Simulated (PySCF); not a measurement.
# C2H5B2F2N: core binding energies at several levels of theory

Aim: compute the core binding energies of C2H5B2F2N (`[BH3-][N+]#CCB(F)F`) at several levels, and see how far they spread and what each costs.

Computed with PySCF 2.14.0, with density-fitted response routines of our own, on a single molecule in the gas phase. Atoms count from 0, in the outputs and in this text.

### 1 The starting structure

12 atoms, charge 0, multiplicity 1; geometry from: GFN2-xTB. The atoms were then displaced at random by about 0.01 Å, so the start is not that level's minimum.

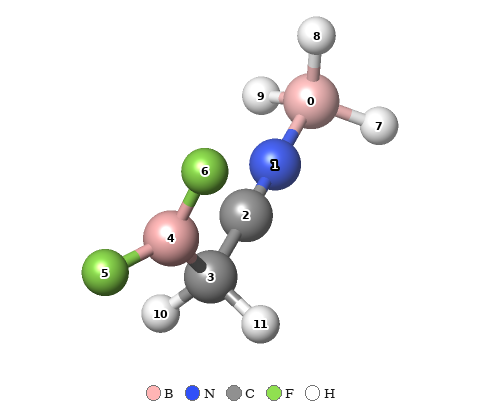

The starting geometry (boron pink, nitrogen blue, carbon grey, fluorine green, hydrogen white), atoms numbered.

### 2 Optimising the geometry at PBE0-D3(BJ)/def2-SVP

What the job is given:

```
{"job": {"xc": "PBE0", "basis": "def2-SVP", "d3": "d3bj", "grid": 1, "shake": 0.01, "kind": "geom"}, "charge": 0, "multiplicity": 1}
B      2.515280     0.628280     0.177550
N      1.141710     0.087860     0.224600
C      0.069840    -0.362790     0.251690
C     -1.201360    -0.918430     0.270810
B     -2.382740     0.126060    -0.088690
F     -3.480870    -0.232830    -0.697050
F     -2.314210     1.396380     0.245170
H      3.055310     0.304970     1.167130
H      2.346740     1.840050     0.132940
H      2.987240     0.194730    -0.800590
H     -1.277930    -1.768800    -0.410840
H     -1.419310    -1.323750     1.282960
```

Run with:

```
OMP_NUM_THREADS=1 python probes_run.py task.json out
```

This one command runs all jobs of the session in turn.

Standard output:

```text
step   0  E = -382.74913279  max force = 0.066794
step   1  E = -382.75605380  max force = 0.015630
step   2  E = -382.75664505  max force = 0.004942
step   3  E = -382.75698211  max force = 0.005518
step   4  E = -382.75717675  max force = 0.004321
step   5  E = -382.75726387  max force = 0.002853
step   6  E = -382.75733032  max force = 0.002166
step   7  E = -382.75737612  max force = 0.001285
step   8  E = -382.75740798  max force = 0.001499
step   9  E = -382.75742229  max force = 0.002744
step  10  E = -382.75746319  max force = 0.002114
step  11  E = -382.75752897  max force = 0.000707
step  12  E = -382.75754362  max force = 0.001030
step  13  E = -382.75755514  max force = 0.001012
step  14  E = -382.75757553  max force = 0.000615
step  15  E = -382.75758583  max force = 0.000347
optimisation converged
```

Wall time 85 s (1 thread of Arm Neoverse V1, shared host); peak memory 0.48 GiB.

Step by step:

```tsv
step	energy from step 0 (eV)	largest force component (eV/Å)
0	0.0000	3.4347
1	-0.1883	0.8037
2	-0.2044	0.2541
3	-0.2136	0.2837
4	-0.2189	0.2222
5	-0.2213	0.1467
6	-0.2231	0.1114
7	-0.2243	0.0661
8	-0.2252	0.0771
9	-0.2256	0.1411
10	-0.2267	0.1087
11	-0.2285	0.0364
12	-0.2289	0.0530
13	-0.2292	0.0520
14	-0.2297	0.0316
15	-0.2300	0.0178
```

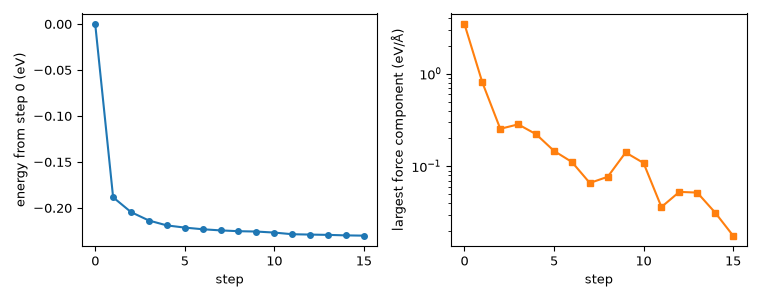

Energy and largest force along the relaxation.

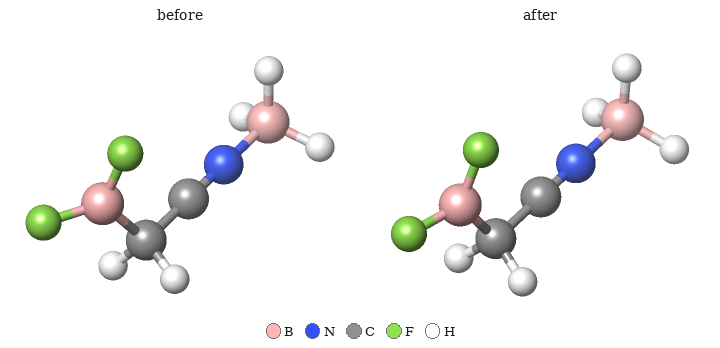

The geometry before (left) and after (right).

Close pairs (by a distance rule), those that changed most:

```tsv
bond	before (Å)	after (Å)	change (Å)
C2–C3	1.387	1.444	+0.057
B0–H9	1.169	1.224	+0.055
B0–N1	1.477	1.531	+0.054
B0–H7	1.173	1.224	+0.051
C3–B4	1.617	1.583	-0.035
N1–C2	1.163	1.151	-0.012
C3–H10	1.093	1.103	+0.010
B4–F6	1.315	1.308	-0.008
```

The next job starts from the end point, and lists it.

```tsv
at the end point	value
point group (found at 0.08 Å tolerance)	C1
rotational constants (GHz, main isotopes)	7.430, 1.114, 0.990
dipole moment (D)	6.83
```

### 3 Core-electron binding energies: SCAN, X2C

What the job is given:

```
{"job": {"kind": "xps"}, "charge": 0, "multiplicity": 1}
B      2.558403     0.650626     0.154240
N      1.135776     0.085774     0.185745
C      0.072045    -0.352906     0.205502
C     -1.260724    -0.908616     0.204418
B     -2.425962     0.149816     0.042205
F     -3.631164    -0.275415    -0.254620
F     -2.234557     1.431039     0.219888
H      3.110626     0.214129     1.155327
H      2.441838     1.867873     0.162929
H      3.054474     0.226203    -0.881408
H     -1.346748    -1.668082    -0.590831
H     -1.432573    -1.448355     1.154167
```

With the program's defaults for keys left out, this is: delta-SCF UKS SCAN, pcX-2 on the ionised atom, pcseg-1 elsewhere, spin-free X2C.

Standard output:

```text
ground state, core basis on atom 0 (B), 154 functions
  cycle   1  E = -383.36987591  |g| = 7.25e-01
  cycle   2  E = -382.95638401  |g| = 1.53e+00
  cycle   3  E = -383.46534782  |g| = 3.45e-01
  cycle   4  E = -383.49209453  |g| = 1.07e-01
  cycle   5  E = -383.49420376  |g| = 3.30e-02
  cycle   6  E = -383.49448357  |g| = 6.82e-03
  cycle   7  E = -383.49449241  |g| = 2.79e-03
  cycle   8  E = -383.49449529  |g| = 8.35e-04
  cycle   9  E = -383.49449528  |g| = 2.87e-04
  E(ground) = -383.49471354 Eh
hole in B 1s of atom 0
  cycle   1  E = -375.95245783  |g| = 1.17e+00
  cycle   2  E = -375.56538524  |g| = 1.31e+00
  cycle   3  E = -376.24326753  |g| = 5.09e-01
  cycle   4  E = -376.29306499  |g| = 3.97e-01
  cycle   5  E = -376.36356285  |g| = 4.69e-02
  cycle   6  E = -376.36446729  |g| = 1.67e-02
  cycle   7  E = -376.36461304  |g| = 5.65e-03
  cycle   8  E = -376.36463103  |g| = 3.02e-03
  cycle   9  E = -376.36463567  |g| = 1.38e-03
  cycle  10  E = -376.36463646  |g| = 8.27e-04
  cycle  11  E = -376.36463737  |g| = 3.49e-04
  E(ion) = -376.36653615 Eh   <S^2> = 0.7680   hole on atom = 1.000   binding energy = 193.968 eV
ground state, core basis on atom 1 (N), 154 functions
  cycle   1  E = -383.51893527  |g| = 7.29e-02
  cycle   2  E = -383.51882822  |g| = 2.44e-02
  cycle   3  E = -383.51829710  |g| = 5.29e-02
  cycle   4  E = -383.51897398  |g| = 9.62e-03
  cycle   5  E = -383.51899644  |g| = 4.91e-04
  cycle   6  E = -383.51899726  |g| = 1.86e-04
  E(ground) = -383.51618502 Eh
hole in N 1s of atom 1
  cycle   1  E = -367.85126842  |g| = 1.86e+00
  cycle   2  E = -366.39762042  |g| = 2.40e+00
  cycle   3  E = -368.35238705  |g| = 5.84e-01
  cycle   4  E = -367.24181839  |g| = 1.44e+00
  cycle   5  E = -368.53221109  |g| = 2.16e-01
  cycle   6  E = -368.53335287  |g| = 2.03e-01
  cycle   7  E = -368.56069854  |g| = 4.45e-02
  cycle   8  E = -368.56175831  |g| = 1.89e-02
  cycle   9  E = -368.56205262  |g| = 7.65e-03
  cycle  10  E = -368.56222482  |g| = 5.76e-03
  cycle  11  E = -368.56233646  |g| = 3.55e-03
  cycle  12  E = -368.56235466  |g| = 2.24e-03
  cycle  13  E = -368.56235957  |g| = 8.78e-04
  cycle  14  E = -368.56235998  |g| = 3.75e-04
  E(ion) = -368.55930414 Eh   <S^2> = 0.8294   hole on atom = 1.000   binding energy = 406.997 eV
ground state, core basis on atom 2 (C), 154 functions
  cycle   1  E = -383.50748738  |g| = 5.73e-02
  cycle   2  E = -383.50741288  |g| = 2.30e-02
  cycle   3  E = -383.50699510  |g| = 4.85e-02
  cycle   4  E = -383.50752330  |g| = 5.94e-03
  cycle   5  E = -383.50753216  |g| = 7.33e-04
  cycle   6  E = -383.50753180  |g| = 2.72e-04
  E(ground) = -383.50845346 Eh
hole in C 1s of atom 2
  cycle   1  E = -372.16062319  |g| = 1.51e+00
  cycle   2  E = -368.33511200  |g| = 2.70e+00
  cycle   3  E = -372.34428971  |g| = 7.77e-01
  cycle   4  E = -372.61547620  |g| = 5.27e-01
  cycle   5  E = -372.65561404  |g| = 4.06e-01
  cycle   6  E = -372.73562366  |g| = 4.60e-02
  cycle   7  E = -372.73663932  |g| = 2.89e-02
  cycle   8  E = -372.73701854  |g| = 1.02e-02
  cycle   9  E = -372.73710466  |g| = 5.13e-03
  cycle  10  E = -372.73714336  |g| = 2.62e-03
  cycle  11  E = -372.73716049  |g| = 1.11e-03
  cycle  12  E = -372.73716247  |g| = 9.09e-04
  cycle  13  E = -372.73716154  |g| = 2.15e-04
  E(ion) = -372.73698876 Eh   <S^2> = 0.8362   hole on atom = 1.000   binding energy = 293.106 eV
ground state, core basis on atom 3 (C), 154 functions
  cycle   1  E = -383.50319971  |g| = 6.01e-02
  cycle   2  E = -383.50263059  |g| = 5.50e-02
  cycle   3  E = -383.50252229  |g| = 5.90e-02
  cycle   4  E = -383.50330350  |g| = 9.64e-03
  cycle   5  E = -383.50332486  |g| = 9.18e-04
  cycle   6  E = -383.50332429  |g| = 2.29e-04
  E(ground) = -383.50239489 Eh
hole in C 1s of atom 3
  cycle   1  E = -372.16755128  |g| = 1.51e+00
  cycle   2  E = -366.08058128  |g| = 3.17e+00
  cycle   3  E = -372.03373054  |g| = 1.03e+00
  cycle   4  E = -372.47501768  |g| = 7.57e-01
  cycle   5  E = -372.55785610  |g| = 4.85e-01
  cycle   6  E = -372.71946058  |g| = 1.15e-01
  cycle   7  E = -372.72675671  |g| = 3.89e-02
  cycle   8  E = -372.72753959  |g| = 1.66e-02
  cycle   9  E = -372.72763082  |g| = 5.65e-03
  cycle  10  E = -372.72765296  |g| = 2.58e-03
  cycle  11  E = -372.72766249  |g| = 2.21e-03
  cycle  12  E = -372.72766790  |g| = 1.20e-03
  cycle  13  E = -372.72767137  |g| = 4.64e-04
  E(ion) = -372.72584392 Eh   <S^2> = 0.7691   hole on atom = 1.000   binding energy = 293.245 eV
ground state, core basis on atom 4 (B), 154 functions
  cycle   1  E = -383.50544279  |g| = 6.09e-02
  cycle   2  E = -383.50507865  |g| = 6.58e-02
  cycle   3  E = -383.50575445  |g| = 2.04e-02
  cycle   4  E = -383.50579784  |g| = 9.80e-03
  cycle   5  E = -383.50581521  |g| = 4.97e-03
  cycle   6  E = -383.50582010  |g| = 4.12e-04
  E(ground) = -383.50564774 Eh
hole in B 1s of atom 4
  cycle   1  E = -375.74126643  |g| = 1.17e+00
  cycle   2  E = -369.69488767  |g| = 2.74e+00
  cycle   3  E = -375.70608209  |g| = 8.14e-01
  cycle   4  E = -375.94362979  |g| = 6.32e-01
  cycle   5  E = -375.13321407  |g| = 8.28e-01
  cycle   6  E = -376.07270116  |g| = 2.30e-01
  cycle   7  E = -376.12291145  |g| = 1.05e-01
  cycle   8  E = -376.03608197  |g| = 3.13e-01
  cycle   9  E = -376.04707938  |g| = 2.85e-01
  cycle  10  E = -376.05771705  |g| = 2.69e-01
  cycle  11  E = -376.07360088  |g| = 2.46e-01
  cycle  12  E = -376.05857191  |g| = 2.69e-01
  cycle  13  E = -376.05122012  |g| = 2.80e-01
  cycle  14  E = -376.09111485  |g| = 2.20e-01
  cycle  15  E = -376.08368175  |g| = 2.33e-01
  cycle  16  E = -376.06549382  |g| = 2.55e-01
  cycle  17  E = -376.06142251  |g| = 2.58e-01
  cycle  18  E = -376.02649436  |g| = 3.49e-01
  cycle  19  E = -376.08128242  |g| = 2.19e-01
  cycle  20  E = -376.11490620  |g| = 1.55e-01
  cycle  21  E = -376.11650629  |g| = 1.52e-01
  cycle  22  E = -376.13981115  |g| = 2.54e-02
  cycle  23  E = -376.13670066  |g| = 6.13e-02
  cycle  24  E = -376.13863501  |g| = 3.83e-02
  cycle  25  E = -376.13934503  |g| = 3.00e-02
  cycle  26  E = -376.14017688  |g| = 7.48e-03
  cycle  27  E = -376.14022336  |g| = 1.71e-03
  cycle  28  E = -376.14020135  |g| = 5.33e-03
  cycle  29  E = -376.14022661  |g| = 1.40e-03
  cycle  30  E = -376.14022774  |g| = 1.11e-03
  cycle  31  E = -376.14022761  |g| = 1.35e-03
  cycle  32  E = -376.14022894  |g| = 5.14e-04
  cycle  33  E = -376.14022853  |g| = 1.56e-04
  E(ion) = -376.14258733 Eh   <S^2> = 1.2138   hole on atom = 1.000   binding energy = 200.359 eV
ground state, core basis on atom 5 (F), 154 functions
  cycle   1  E = -383.54715316  |g| = 1.24e-01
  cycle   2  E = -383.54628197  |g| = 9.49e-02
  cycle   3  E = -383.54679675  |g| = 7.05e-02
  cycle   4  E = -383.54745493  |g| = 1.49e-02
  cycle   5  E = -383.54750162  |g| = 2.44e-03
  cycle   6  E = -383.54750348  |g| = 6.17e-04
  cycle   7  E = -383.54750327  |g| = 1.36e-04
  E(ground) = -383.54897994 Eh
hole in F 1s of atom 5
  cycle   1  E = -357.12980828  |g| = 2.58e+00
  cycle   2  E = -352.41506857  |g| = 2.85e+00
  cycle   3  E = -344.75259375  |g| = 3.71e+00
  cycle   4  E = -357.52886819  |g| = 9.54e-01
  cycle   5  E = -357.83017071  |g| = 7.24e-01
  cycle   6  E = -357.97910246  |g| = 2.45e-01
  cycle   7  E = -357.99193699  |g| = 1.93e-01
  cycle   8  E = -358.00766761  |g| = 3.21e-02
  cycle   9  E = -358.00800057  |g| = 1.71e-02
  cycle  10  E = -358.00821391  |g| = 4.23e-03
  cycle  11  E = -358.00822483  |g| = 1.42e-03
  cycle  12  E = -358.00822586  |g| = 4.00e-04
  E(ion) = -358.01739464 Eh   <S^2> = 0.7566   hole on atom = 1.000   binding energy = 694.750 eV
```

It took 44 s on 1 thread of Arm Neoverse V1, shared host; peak memory 0.5 GiB.

Binding energies by hole, beside the orbital energy of the ground state; the difference holds orbital relaxation and, for a density functional, its self-interaction error:

```tsv
hole	stands for	environment	ΔSCF (eV)	−ε (eV)	⟨S²⟩
B1s on B0	B0	boron bonded to N, 3 H	193.97	178.3	0.768
N1s on N1	N1	donor nitrogen of a Lewis adduct	407.00	388.2	0.829
C1s on C2	C2	nitrilium-type carbon	293.11	276.4	0.836
C1s on C3	C3	sp3 CH2 bonded to B, α to a nitrile	293.24	276.1	0.769
B1s on B4	B4	boron bonded to C, 2 F	200.36 (doubtful)	184.4	1.214
F1s on F5	F5, F6	fluorine bonded to B	694.75	668.4	0.757
```

Each hole run stands for the others of its class of like atoms.

Doubtful: the ion did not converge, its hole moved, or its ⟨S²⟩ is well above 0.75.

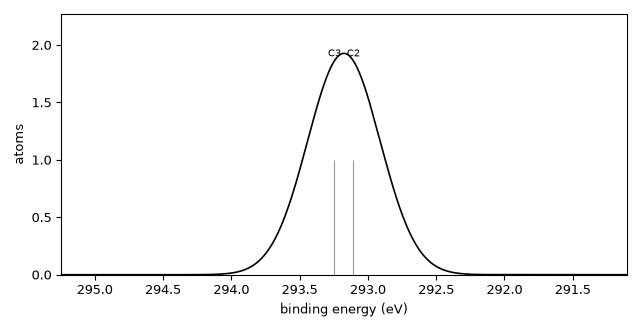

The C1s photoelectron lines, weighted by the number of atoms. Lines are broadened to a width of 0.60 eV (Gaussian).

### 4 Core holes by ΔSCF: B3LYP, X2C

Same as in step 3 but for these lines:

```diff
@@ -1,2 +1,2 @@
-{"job": {"kind": "xps"}, "charge": 0, "multiplicity": 1}
+{"job": {"kind": "xps", "xc": "B3LYP"}, "charge": 0, "multiplicity": 1}
 B      2.558403     0.650626     0.154240
```

With the program's defaults for keys left out, this is: delta-SCF UKS B3LYP, pcX-2 on the ionised atom, pcseg-1 elsewhere, spin-free X2C.

Standard output:

```text
ground state, core basis on atom 0 (B), 154 functions
  cycle   1  E = -383.52758360  |g| = 7.14e-01
  cycle   2  E = -383.23323520  |g| = 1.39e+00
  cycle   3  E = -383.63537924  |g| = 2.59e-01
  cycle   4  E = -383.64813124  |g| = 8.56e-02
  cycle   5  E = -383.64953694  |g| = 2.06e-02
  cycle   6  E = -383.64964494  |g| = 2.59e-03
  cycle   7  E = -383.64964689  |g| = 8.37e-04
  cycle   8  E = -383.64964632  |g| = 1.73e-04
  E(ground) = -383.64948872 Eh
hole in B 1s of atom 0
  cycle   1  E = -376.09240162  |g| = 1.17e+00
  cycle   2  E = -375.85998194  |g| = 1.20e+00
  cycle   3  E = -376.43467913  |g| = 4.13e-01
  cycle   4  E = -376.46689866  |g| = 3.25e-01
  cycle   5  E = -376.51115666  |g| = 3.23e-02
  cycle   6  E = -376.51160730  |g| = 9.74e-03
  cycle   7  E = -376.51166451  |g| = 1.75e-03
  cycle   8  E = -376.51166647  |g| = 9.56e-04
  cycle   9  E = -376.51166824  |g| = 4.34e-04
  E(ion) = -376.51154491 Eh   <S^2> = 0.7583   hole on atom = 1.000   binding energy = 194.233 eV
ground state, core basis on atom 1 (N), 154 functions
  cycle   1  E = -383.66886503  |g| = 5.83e-02
  cycle   2  E = -383.66823271  |g| = 6.23e-02
  cycle   3  E = -383.66866992  |g| = 4.26e-02
  cycle   4  E = -383.66903956  |g| = 5.95e-03
  cycle   5  E = -383.66904773  |g| = 7.60e-04
  cycle   6  E = -383.66904931  |g| = 1.52e-04
  E(ground) = -383.66882462 Eh
hole in N 1s of atom 1
  cycle   1  E = -368.00829718  |g| = 1.87e+00
  cycle   2  E = -367.02688509  |g| = 2.25e+00
  cycle   3  E = -368.61910565  |g| = 4.50e-01
  cycle   4  E = -368.68315336  |g| = 2.15e-01
  cycle   5  E = -368.70025924  |g| = 1.31e-01
  cycle   6  E = -368.70813998  |g| = 3.11e-02
  cycle   7  E = -368.70871027  |g| = 1.08e-02
  cycle   8  E = -368.70878942  |g| = 4.24e-03
  cycle   9  E = -368.70880766  |g| = 1.86e-03
  cycle  10  E = -368.70882131  |g| = 1.20e-03
  cycle  11  E = -368.70882446  |g| = 5.37e-04
  cycle  12  E = -368.70882532  |g| = 2.62e-04
  E(ion) = -368.70863745 Eh   <S^2> = 0.7725   hole on atom = 1.000   binding energy = 407.087 eV
ground state, core basis on atom 2 (C), 154 functions
  cycle   1  E = -383.66019311  |g| = 5.93e-02
  cycle   2  E = -383.65829404  |g| = 1.04e-01
  cycle   3  E = -383.66044911  |g| = 2.27e-02
  cycle   4  E = -383.66055912  |g| = 2.99e-03
  cycle   5  E = -383.66056189  |g| = 4.75e-04
  E(ground) = -383.66064640 Eh
hole in C 1s of atom 2
  cycle   1  E = -372.31161561  |g| = 1.52e+00
  cycle   2  E = -368.86641181  |g| = 2.68e+00
  cycle   3  E = -372.57273189  |g| = 6.90e-01
  cycle   4  E = -372.79162011  |g| = 4.43e-01
  cycle   5  E = -372.83755650  |g| = 2.96e-01
  cycle   6  E = -372.87608785  |g| = 2.82e-02
  cycle   7  E = -372.87641319  |g| = 1.72e-02
  cycle   8  E = -372.87656725  |g| = 5.72e-03
  cycle   9  E = -372.87660491  |g| = 2.93e-03
  cycle  10  E = -372.87663207  |g| = 1.81e-03
  cycle  11  E = -372.87664176  |g| = 5.99e-04
  cycle  12  E = -372.87664134  |g| = 2.28e-04
  E(ion) = -372.87679044 Eh   <S^2> = 0.7986   hole on atom = 1.000   binding energy = 293.444 eV
ground state, core basis on atom 3 (C), 154 functions
  cycle   1  E = -383.65548959  |g| = 4.27e-02
  cycle   2  E = -383.65547935  |g| = 1.62e-02
  cycle   3  E = -383.65550063  |g| = 1.28e-02
  cycle   4  E = -383.65553579  |g| = 3.04e-03
  cycle   5  E = -383.65553865  |g| = 5.77e-04
  cycle   6  E = -383.65553863  |g| = 1.23e-04
  E(ground) = -383.65543641 Eh
hole in C 1s of atom 3
  cycle   1  E = -372.32374850  |g| = 1.51e+00
  cycle   2  E = -367.59099666  |g| = 3.04e+00
  cycle   3  E = -372.37187112  |g| = 9.05e-01
  cycle   4  E = -372.68348429  |g| = 6.78e-01
  cycle   5  E = -372.83035618  |g| = 2.52e-01
  cycle   6  E = -372.87213969  |g| = 8.10e-02
  cycle   7  E = -372.87523256  |g| = 1.46e-02
  cycle   8  E = -372.87533699  |g| = 4.23e-03
  cycle   9  E = -372.87534451  |g| = 2.16e-03
  cycle  10  E = -372.87534627  |g| = 8.10e-04
  cycle  11  E = -372.87534748  |g| = 2.26e-04
  E(ion) = -372.87530813 Eh   <S^2> = 0.7587   hole on atom = 1.000   binding energy = 293.342 eV
ground state, core basis on atom 4 (B), 154 functions
  cycle   1  E = -383.65986717  |g| = 4.05e-02
  cycle   2  E = -383.65984440  |g| = 3.10e-02
  cycle   3  E = -383.65998669  |g| = 1.38e-02
  cycle   4  E = -383.66001078  |g| = 6.33e-03
  cycle   5  E = -383.66001853  |g| = 2.23e-03
  cycle   6  E = -383.66001834  |g| = 2.22e-04
  E(ground) = -383.65970033 Eh
hole in B 1s of atom 4
  cycle   1  E = -375.88095212  |g| = 1.17e+00
  cycle   2  E = -371.61971239  |g| = 2.60e+00
  cycle   3  E = -376.00460408  |g| = 6.39e-01
  cycle   4  E = -376.11799844  |g| = 5.97e-01
  cycle   5  E = -376.13684314  |g| = 3.90e-01
  cycle   6  E = -376.25778481  |g| = 1.17e-01
  cycle   7  E = -376.26327591  |g| = 1.05e-01
  cycle   8  E = -376.27031938  |g| = 4.26e-02
  cycle   9  E = -376.27124584  |g| = 2.55e-02
  cycle  10  E = -376.27171299  |g| = 9.15e-03
  cycle  11  E = -376.27177032  |g| = 3.27e-03
  cycle  12  E = -376.27177728  |g| = 1.44e-03
  cycle  13  E = -376.27177902  |g| = 2.38e-04
  E(ion) = -376.27149921 Eh   <S^2> = 1.1253   hole on atom = 1.000   binding energy = 201.043 eV
ground state, core basis on atom 5 (F), 154 functions
  cycle   1  E = -383.70622766  |g| = 8.63e-02
  cycle   2  E = -383.70593432  |g| = 5.97e-02
  cycle   3  E = -383.70619958  |g| = 4.11e-02
  cycle   4  E = -383.70643678  |g| = 7.77e-03
  cycle   5  E = -383.70644872  |g| = 2.49e-03
  cycle   6  E = -383.70644997  |g| = 1.37e-04
  E(ground) = -383.70621400 Eh
hole in F 1s of atom 5
  cycle   1  E = -357.29874920  |g| = 2.60e+00
  cycle   2  E = -353.10140494  |g| = 2.90e+00
  cycle   3  E = -356.69527998  |g| = 1.47e+00
  cycle   4  E = -357.99930782  |g| = 6.34e-01
  cycle   5  E = -358.08831336  |g| = 4.67e-01
  cycle   6  E = -358.17427232  |g| = 1.43e-01
  cycle   7  E = -358.18352976  |g| = 3.02e-02
  cycle   8  E = -358.18393735  |g| = 1.07e-02
  cycle   9  E = -358.18399830  |g| = 3.48e-03
  cycle  10  E = -358.18400310  |g| = 9.02e-04
  cycle  11  E = -358.18400304  |g| = 3.86e-04
  E(ion) = -358.18377339 Eh   <S^2> = 0.7543   hole on atom = 1.000   binding energy = 694.501 eV
```

Run time: 51 s. Hardware: 1 thread of Arm Neoverse V1, shared host; peak memory 0.6 GiB.

The holes in one table. −ε is the ground-state orbital energy:

```tsv
hole	stands for	environment	ΔSCF (eV)	−ε (eV)	⟨S²⟩
B1s on B0	B0	boron bonded to N, 3 H	194.23	181.9	0.758
N1s on N1	N1	donor nitrogen of a Lewis adduct	407.09	392.0	0.772
C1s on C2	C2	nitrilium-type carbon	293.44	279.9	0.799
C1s on C3	C3	sp3 CH2 bonded to B, α to a nitrile	293.34	279.4	0.759
B1s on B4	B4	boron bonded to C, 2 F	201.04 (doubtful)	188.0	1.125
F1s on F5	F5, F6	fluorine bonded to B	694.50	673.9	0.754
```

Each hole run stands for the others of its class of like atoms.

Doubtful: the ion did not converge, its hole moved, or its ⟨S²⟩ is well above 0.75.

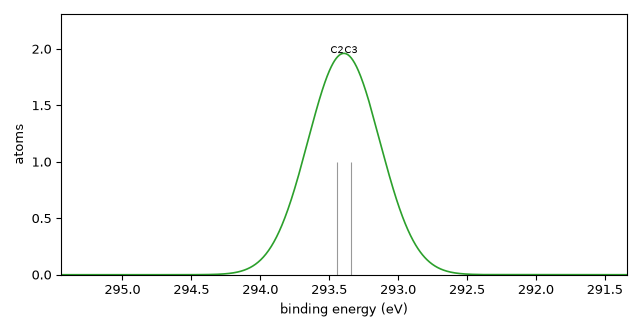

The C1s photoelectron lines, weighted by the number of atoms. Lines are broadened to a width of 0.60 eV (Gaussian).

(Part 1 of 4 ends here.)
